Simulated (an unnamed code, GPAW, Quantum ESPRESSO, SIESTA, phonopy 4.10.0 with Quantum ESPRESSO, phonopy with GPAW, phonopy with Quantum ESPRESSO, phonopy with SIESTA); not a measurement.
# LiOs (Pm-3m): modes at Γ in several programs

Aim: the zone-centre modes of LiOs (Pm-3m) from the forces on displaced atoms, in more than one program.

Method: DFT LDA, scalar-relativistic, plane waves, JTH PAW pseudopotentials (first level), in Quantum ESPRESSO 7.5.

The structure was built from a prototype and need not be the compound's stable phase.

## Step 1: Starting point

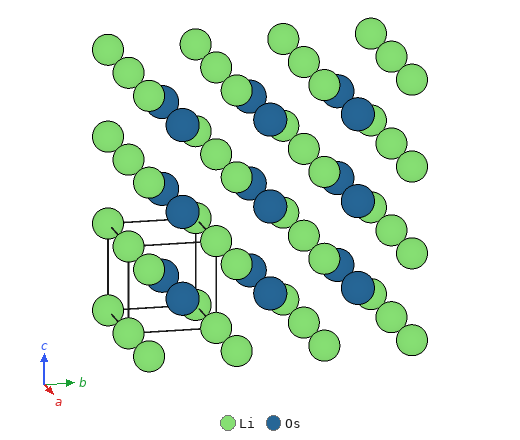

The starting structure, seen slightly off an axis (lithium green, osmium blue). 2×3×3 cells are drawn. Some periodic images of atoms are drawn too.

## Step 2: A first look

A cheap run with smearing and empty bands tells whether the crystal has a gap, which sets the smearing width and the k meshes later on.

This step: DFT LDA, scalar-relativistic, plane waves, PAW; PAW set soft_1 (unnamed code).

File input.yaml:

```yaml
crystal:
  lattice:
    - [3.21867337, 0.0, 0.0]
    - [0.0, 3.21867337, 0.0]
    - [0.0, 0.0, 3.21867337]
  atoms:
    - { symbol: Li, position: [0.0, 0.0, 0.0] }
    - { symbol: Os, position: [0.5, 0.5, 0.5] }
kpoints:
  mp_grid: { grid: [6, 6, 6] }
hamiltonian:
  xc: lda
  pseudopotentials: { kind: paw, paw: { folder: soft_1 }, xc_functional: pbe }
scf:
  occupations: { method: gaussian, width: 0.1 }
output:
  forces: true
  stress: true
  eigenvalues: true
```

The run is started by

```bash
dft run input.yaml --threads 4 --pin off --max-ram 9216MiB --backend cpu --events-out ev --progress --plain --runs-dir out
```

Numbers of over 12 decimals in the logs are rounded to 6 here.

Log:

```text
Engine: dft, aarch64-unknown-linux-gnu
Pseudopotentials: kind: paw
Pseudopotential: Li, paw, valence charge 3, recommended cutoff 420 eV (normal), soft_1/Li.paw
Pseudopotential: Os, paw, valence charge 16, recommended cutoff 420 eV (normal), soft_1/Os.paw
Functional definition: SPW92
  exchange = slater_x
  correlation = pw_c
Crystal: 2 atoms, lattice volume = 33.345 Å³
Basis set: ecut = 420 eV, 619 PW (Γ)
Bands: 14, of which v1, the nominal top of the filled ones, is band 10 counted from 1 (9 counted from 0)
Symmetry: 48 space group operations
Space group: Pm-3m (ITA 221), of the structure as read, at distance tolerance 3.2e-5 Å
k-points: 20 of 216
Non-local potential: Li, projectors of the file, l = 0: 3, l = 1: 2, l = 2: 1
Non-local potential: Os, projectors of the file, l = 0: 3, l = 1: 2, l = 2: 2, l = 3: 1
PAW form: soft (Blöchl's): semilocal exchange-correlation on the pseudo side does not see the compensation charge
[...]
E_ewald      = -1854.091460
  E_core_change = 0.362823  (= ΣΔE_core)
  E_smearing   = -0.033316  (= −TS)
  E_closure    = -0.000000  (closes the sum)
  Σ components = -11318.086740   (vs F -11318.086740, Δ=0.00e0)
--- Forces (eV/Å), atoms counted from 1 ---
  atom   1  Li    -0.00000000     0.00000000     0.00000000
  atom   2  Os     0.00000000     0.00000000     0.00000000
  max |Σ_I F_I| component: 1.88e-29 eV/Å
--- Stress (GPa, compression-positive) ---
      -28.138373      -0.000000       0.000000
       -0.000000     -28.138373       0.000000
        0.000000       0.000000     -28.138373
  P = ⅓ Tr σ = -28.1384 GPa (-281.384 kbar)
--- Band table (eV; the first three rows and the last of 20) ---
  k-point 0: bands = [... 6 lower, 7.4329, 7.4329, 10.4771, 10.4771, 10.4771, 17.4066, 17.4066, 17.4066]
  k-point 1: bands = [... 6 lower, 7.5234, 7.7033, 10.0935, 10.0935, 10.5077, 15.9545, 18.2410, 18.2410]
  k-point 2: bands = [... 6 lower, 7.7137, 8.5805, 9.4641, 9.4641, 10.5696, 13.5277, 20.2383, 20.2383]
  k-point 19: bands = [... 6 lower, 7.2691, 7.2691, 11.4919, 11.4919, 15.2270, 15.2270, 15.2270, 16.8695]
[key lines of the parts left out:]
SCF converged after 7 iterations
Free energy (F): -11318.086740 eV
Fermi energy:    9.825238 eV
```

It took 0.33 s on 4 threads of Arm Neoverse V2, shared host; peak memory 0.26 GiB; 0.74 s of CPU time.

Numbers from this step:

| Item | Value |
| --- | --- |
| pressure | -28.14 GPa |
| volume per atom | 16.67 Å³ |
| gap on the k-mesh | 0 eV |

No gap opens on this mesh, so smearing is kept; the start stands at -28 GPa.

## Step 3: Relaxing the cell, Quantum ESPRESSO LDA

A level has its own equilibrium cell, which is sought here; levels that aren't relaxed below take the first one's cell. Plane waves with JTH PAW potentials: the basis doesn't move with the atoms and converges with the cutoff.

This step: DFT LDA, scalar-relativistic, plane waves, JTH PAW pseudopotentials (Quantum ESPRESSO 7.5).

File relax.py:

```python
import os
import numpy as np
from ase.io import read, write
from ase.calculators.espresso import Espresso, EspressoProfile
from ase.constraints import FixSymmetry
from ase.optimize import BFGS
from ase.filters import FrechetCellFilter

def calculator(label):
    return Espresso(profile=EspressoProfile(command='mpirun -n 4 pw.x -nk 4', pseudo_dir=os.path.abspath('pseudo')), directory=label,
                    pseudopotentials={'Li': 'Li.upf', 'Os': 'Os.upf'}, kpts=(14, 14, 14),
                    input_data=dict(ecutwfc=68.0, ecutrho=340.0, occupations='smearing', smearing='fd', degauss=0.00735, conv_thr=1e-10,
                                    mixing_beta=0.7, electron_maxstep=200, tprnfor=True, tstress=True, disk_io='none'))

atoms = read('POSCAR')
atoms.set_constraint(FixSymmetry(atoms, symprec=1e-3))
atoms.calc = calculator('relax')
opt = BFGS(FrechetCellFilter(atoms), trajectory='relax.traj')
if not opt.run(fmax=0.002, steps=80):
    raise RuntimeError('relaxation not converged')
print('cell', atoms.cell.cellpar().round(4), 'volume per atom', round(atoms.get_volume() / len(atoms), 4))
```

File POSCAR:

```
Li Os
 1.0000000000000000
     3.2186733699999999    0.0000000000000000    0.0000000000000000
     0.0000000000000000    3.2186733699999999    0.0000000000000000
     0.0000000000000000    0.0000000000000000    3.2186733699999999
 Li  Os 
   1   1
Direct
  0.0000000000000000  0.0000000000000000  0.0000000000000000
  0.5000000000000000  0.5000000000000000  0.5000000000000000
```

The run is started by

```bash
python relax.py
```

Log:

```text
[clock times left out]
Step          Energy          fmax
BFGS:    0    -9425.622845        2.950262
BFGS:    1    -9425.981054        2.704854
BFGS:    2    -9427.003925        0.320339
BFGS:    3    -9427.009221        0.197806
BFGS:    4    -9427.012149        0.006677
BFGS:    5    -9427.012152        0.000114
cell [ 2.8276  2.8276  2.8276 90.     90.     90.    ] volume per atom 11.3036
```

Step by step:

```csv
step,energy less that of the first step (eV),volume (Å³)
1,0.0000,33.34
2,-0.3582,31.30
3,-1.3811,23.19
4,-1.3864,22.27
5,-1.3893,22.62
6,-1.3893,22.61
```

```csv
cell as run,before,after,change
a (Å),3.219,2.828,-12.2 %
b (Å),3.219,2.828,-12.2 %
c (Å),3.219,2.828,-12.2 %
volume (Å³/atom),16.67,11.30,-32.2 %
```

Final coordinates:

```
Li Os
1.0
     2.82758    0.00000    0.00000
     0.00000    2.82758    0.00000
     0.00000    0.00000    2.82758
Li Os
1 1
Direct
  0.00000 0.00000 0.00000
  0.50000 0.50000 0.50000
```

Numbers from this step:

| Quantity | Value |
| --- | --- |
| volume per atom | 11.30 Å³ |

The cutoff is raised for this step, since the stress converges more slowly than the forces and a low one would shrink the cell.

## Step 4: Forces on displaced atoms, Quantum ESPRESSO LDA (own cell)

At the zone centre all cells move alike, so single atoms of the unit cell are moved, by 0.02 Å along the few directions that symmetry leaves unlike.

File forces.py:

```python
import os
import numpy as np
from ase.io import read, write
from ase.calculators.espresso import Espresso, EspressoProfile
from glob import glob

def calculator(label):
    return Espresso(profile=EspressoProfile(command='mpirun -n 4 pw.x -nk 4', pseudo_dir=os.path.abspath('pseudo')), directory=label,
                    pseudopotentials={'Li': 'Li.upf', 'Os': 'Os.upf'}, kpts=(14, 14, 14),
                    input_data=dict(ecutwfc=50.0, ecutrho=250.0, occupations='smearing', smearing='fd', degauss=0.00735, conv_thr=1e-10,
                                    mixing_beta=0.7, electron_maxstep=200, tprnfor=True, tstress=False, disk_io='none'))

forces = []
for name in sorted(glob('POSCAR-*')):
    atoms = read(name, format='vasp')
    atoms.calc = calculator(name.replace('POSCAR', 'disp'))
    forces.append(atoms.get_forces())
    print(name, 'energy', round(atoms.get_potential_energy(), 6), 'eV  largest force', round(float(abs(forces[-1]).max()), 5), 'eV/A', flush=True)
np.save('forces.npy', np.array(forces))
```

File POSCAR:

```
Li Os
 1.0000000000000000
     2.8275849000000006    0.0000000000000000    0.0000000000000000
     0.0000000000000000    2.8275849000000006    0.0000000000000000
     0.0000000000000000    0.0000000000000000    2.8275849000000006
 Li  Os 
   1   1
Direct
  0.0000000000000000  0.0000000000000000  0.0000000000000000
  0.5000000000000000  0.5000000000000000  0.5000000000000000
```

File displace.py:

```python
import phonopy
from phonopy.interface.calculator import read_crystal_structure, write_supercells_with_displacements

cell, info = read_crystal_structure('POSCAR', interface_mode='vasp')
ph = phonopy.Phonopy(cell, supercell_matrix=[1, 1, 1], primitive_matrix='P')
ph.generate_displacements(distance=0.02)
write_supercells_with_displacements('vasp', ph.supercell, ph.supercells_with_displacements)
ph.save('phonopy_disp.yaml')
print(len(ph.supercells_with_displacements), 'displaced supercells of', len(ph.supercell), 'atoms')
```

The run is started by

```bash
python displace.py
python forces.py
```

Log:

```text
POSCAR-001 energy -9427.005674 eV  largest force 0.1617 eV/A
POSCAR-002 energy -9427.005673 eV  largest force 0.16173 eV/A
```

The largest force component is 0.16 eV/Å. The forces are taken at 50 Ry, well under the cutoff of the relaxation, so they carry a larger basis error.

## Step 5: From forces to phonons, Quantum ESPRESSO LDA (own cell)

Forces over shifts give the constants, symmetry fills in the rest, and the drift of the forces is removed so that the acoustic modes vanish at Γ.

File phonons.py:

```python
import numpy as np
import phonopy

ph = phonopy.load('phonopy_disp.yaml', produce_fc=False, is_nac=False)
f = np.load('forces.npy')
ph.forces = f - f.mean(axis=1, keepdims=True)
ph.produce_force_constants()
ph.symmetrize_force_constants()
ph.run_qpoints([[0, 0, 0]])
print('THz', np.round(ph.qpoints.frequencies[0], 3))
ph.set_irreps([0, 0, 0], degeneracy_tolerance=0.05)
ph.show_irreps()
```

The run is started by

```bash
python phonons.py
```

Log:

```text
THz [-0.     0.     0.    17.178 17.178 17.178]

-------------------------------
  Irreducible representations
-------------------------------
q-point: [0. 0. 0.]
Point group: m-3m
Point group at q-point: m-3m

Original rotation matrices:

     1         2         3         4         5         6
 --------  --------  --------  --------  --------  --------
  1  0  0  -1  0  0   0 -1  0   0  1  0  -1  0  0   1  0  0
  0  1  0   0 -1  0   1  0  0  -1  0  0   0 -1  0   0  1  0
  0  0  1   0  0 -1   0  0  1   0  0 -1   0  0  1   0  0 -1

     7         8         9        10        11        12
 --------  --------  --------  --------  --------  --------
  0  1  0   0 -1  0   1  0  0  -1  0  0   0 -1  0   0  1  0
 -1  0  0   1  0  0   0 -1  0   0  1  0  -1  0  0   1  0  0
  0  0  1   0  0 -1   0  0 -1   0  0  1   0  0 -1   0  0  1

    13        14        15        16        17        18
 --------  --------  --------  --------  --------  --------
 -1  0  0   1  0  0   0  1  0   0 -1  0   0  0  1   0  0 -1
  0  1  0   0 -1  0   1  0  0  -1  0  0   1  0  0  -1  0  0
  0  0 -1   0  0  1   0  0 -1   0  0  1   0  1  0   0 -1  0

    19        20        21        22        23        24
 --------  --------  --------  --------  --------  --------
  0  0  1   0  0 -1   0  0  1   0  0 -1   0  0  1   0  0 -1
  0 -1  0   0  1  0  -1  0  0   1  0  0   0  1  0   0 -1  0
  1  0  0  -1  0  0   0 -1  0   0  1  0  -1  0  0   1  0  0

    25        26        27        28        29        30
 --------  --------  --------  --------  --------  --------
  0  0 -1   0  0  1   0  0 -1   0  0  1   0  0 -1   0  0  1
  1  0  0  -1  0  0   0 -1  0   0  1  0  -1  0  0   1  0  0
  0 -1  0   0  1  0  -1  0  0   1  0  0   0  1  0   0 -1  0

    31        32        33        34        35        36
 --------  --------  --------  --------  --------  --------
  0  0 -1   0  0  1   0  1  0   0 -1  0   1  0  0  -1  0  0
[...]
37        38        39        40        41        42
 --------  --------  --------  --------  --------  --------
[...]
43        44        45        46        47        48
 --------  --------  --------  --------  --------  --------
[...]
Transformation matrix:

 1.000  0.000  0.000
 0.000  1.000  0.000
 0.000  0.000  1.000

Rotation matrices after transformation matrix:

     E         i        C4        S4       C4^2       sgh
 --------  --------  --------  --------  --------  --------
[...]
C4        S4       C4^2       sgh       C2        sgd
 --------  --------  --------  --------  --------  --------
[...]
C4^2       sgh       C2        sgd       C3        S6
 --------  --------  --------  --------  --------  --------
[...]
C2        sgd       C3        S6        C4        S4
 --------  --------  --------  --------  --------  --------
[...]
C3        S6        C2        sgd       C3        S6
 --------  --------  --------  --------  --------  --------
[...]
C4        S4        C3        S6        C4        S4
 --------  --------  --------  --------  --------  --------
[...]
0  1  0   0 -1  0   0  0  1   0  0 -1   0  0  1   0  0 -1
  1  0  0  -1  0  0   1  0  0  -1  0  0   0 -1  0   0  1  0

    C3        S6        C2        sgd       C3        S6
 --------  --------  --------  --------  --------  --------
  0 -1  0   0  1  0  -1  0  0   1  0  0   0 -1  0   0  1  0
  0  0  1   0  0 -1   0  0  1   0  0 -1   0  0 -1   0  0  1
 -1  0  0   1  0  0   0  1  0   0 -1  0   1  0  0  -1  0  0

    C2        sgd       C3        S6        C4        S4
 --------  --------  --------  --------  --------  --------
 -1  0  0   1  0  0   0  1  0   0 -1  0   1  0  0  -1  0  0
  0  0 -1   0  0  1   0  0 -1   0  0  1   0  0 -1   0  0  1
  0 -1  0   0  1  0  -1  0  0   1  0  0   0  1  0   0 -1  0

Character table:

  1 (  -0.000): T1u
    ( 3,   0.0) ( 3, 180.0) ( 1,   0.0) ( 1, 180.0) ( 1, 180.0) ( 1,   0.0)
    ( 1,   0.0) ( 1, 180.0) ( 1, 180.0) ( 1,   0.0) ( 1, 180.0) ( 1,   0.0)
    ( 1, 180.0) ( 1,   0.0) ( 1, 180.0) ( 1,   0.0) ( 0,   0.0) ( 0,   0.0)
    ( 1, 180.0) ( 1,   0.0) ( 0,   0.0) ( 0,   0.0) ( 1,   0.0) ( 1, 180.0)
    ( 0,   0.0) ( 0,   0.0) ( 1, 180.0) ( 1,   0.0) ( 0,   0.0) ( 0,   0.0)
    ( 1,   0.0) ( 1, 180.0) ( 0,   0.0) ( 0,   0.0) ( 1,   0.0) ( 1, 180.0)
    ( 0,   0.0) ( 0,   0.0) ( 1, 180.0) ( 1,   0.0) ( 0,   0.0) ( 0,   0.0)
    ( 1, 180.0) ( 1,   0.0) ( 0,   0.0) ( 0,   0.0) ( 1,   0.0) ( 1, 180.0)

  4 (  17.178): T1u
    ( 3,   0.0) ( 3, 180.0) ( 1,   0.0) ( 1, 180.0) ( 1, 180.0) ( 1,   0.0)
    ( 1,   0.0) ( 1, 180.0) ( 1, 180.0) ( 1,   0.0) ( 1, 180.0) ( 1,   0.0)
    ( 1, 180.0) ( 1,   0.0) ( 1, 180.0) ( 1,   0.0) ( 0,   0.0) ( 0,   0.0)
    ( 1, 180.0) ( 1,   0.0) ( 0,   0.0) ( 0,   0.0) ( 1,   0.0) ( 1, 180.0)
    ( 0,   0.0) ( 0,   0.0) ( 1, 180.0) ( 1,   0.0) ( 0,   0.0) ( 0,   0.0)
    ( 1,   0.0) ( 1, 180.0) ( 0,   0.0) ( 0,   0.0) ( 1,   0.0) ( 1, 180.0)
    ( 0,   0.0) ( 0,   0.0) ( 1, 180.0) ( 1,   0.0) ( 0,   0.0) ( 0,   0.0)
    ( 1, 180.0) ( 1,   0.0) ( 0,   0.0) ( 0,   0.0) ( 1,   0.0) ( 1, 180.0)
```

Worked out from the results:

- highest optical zone-centre mode (no LO-TO term): 573.0 cm⁻¹
- lowest optical zone-centre mode: 573.0 cm⁻¹

No LO-TO term; unit eigenvectors of the mass-weighted matrix. Modes at Γ, with each element's share of the kinetic energy:

```csv
mode,frequency (cm⁻¹),symmetry,Li %,Os %
1,0.0,T1u,4,96
2,0.0,T1u,4,96
3,0.0,T1u,4,96
4,573.0,T1u,96,4
5,573.0,T1u,96,4
6,573.0,T1u,96,4
```

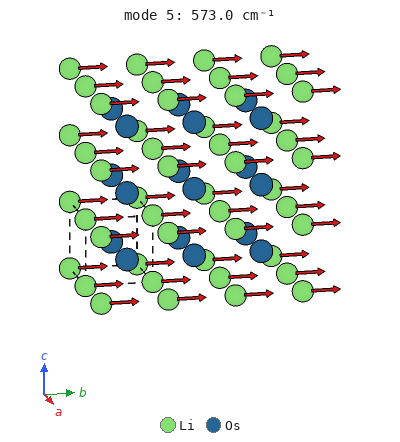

Displacement patterns of mode 5 at Γ; arrows are exaggerated. 2×3×3 cells are drawn. Some periodic images of atoms are drawn too.

The lowest optical mode at Γ lies at 573 cm⁻¹.

## Step 6: Displaced cells, GPAW LDA

Plane waves don't move with the atoms and converge with the cutoff; the PAW setups add fixed atomic parts.

This step: DFT LDA, scalar-relativistic, plane waves, GPAW PAW setups (GPAW 26.7.0).

File forces.py:

```python
import os
import numpy as np
from ase.io import read, write
from gpaw import GPAW, PW, FermiDirac
from glob import glob
from ase.parallel import parprint, world

def calculator(label):
    return GPAW(mode=PW(650), xc='LDA', kpts={'size': (14, 14, 14), 'gamma': True}, occupations=FermiDirac(0.1),
                convergence={'forces': 1e-4, 'density': 1e-7}, maxiter=200, txt=label + '.txt')

forces = []
for name in sorted(glob('POSCAR-*')):
    atoms = read(name, format='vasp')
    atoms.calc = calculator(name.replace('POSCAR', 'disp'))
    forces.append(atoms.get_forces())
    parprint(name, 'energy', round(atoms.get_potential_energy(), 6), 'eV  largest force', round(float(abs(forces[-1]).max()), 5), 'eV/A', flush=True)
if world.rank == 0:
    np.save('forces.npy', np.array(forces))
```

POSCAR is that of step 4.

displace.py is that of step 4.

The run is started by

```bash
python displace.py
mpirun -n 4 gpaw python forces.py
```

Log:

```text
POSCAR-001 energy -12.988855 eV  largest force 0.16747 eV/A
POSCAR-002 energy -12.988855 eV  largest force 0.16747 eV/A
```

Numbers from this step:

```
net force left over, by displaced cell : 0, 0 eV/Å
```

The largest force component is 0.17 eV/Å.

[end of part 1 of 2]

[Host names and launcher messages were left out of these logs when they were recorded.]

[Logs are printed without paths, hosts, clocks, repeated set-up lines and the standing remarks that a program may print on its own settings, such as how far it seeks lower states.]

[Hosts, paths, dates, database ids (printed as entryN), source tags and the programs' standing remarks are cut or masked in the printed files.]
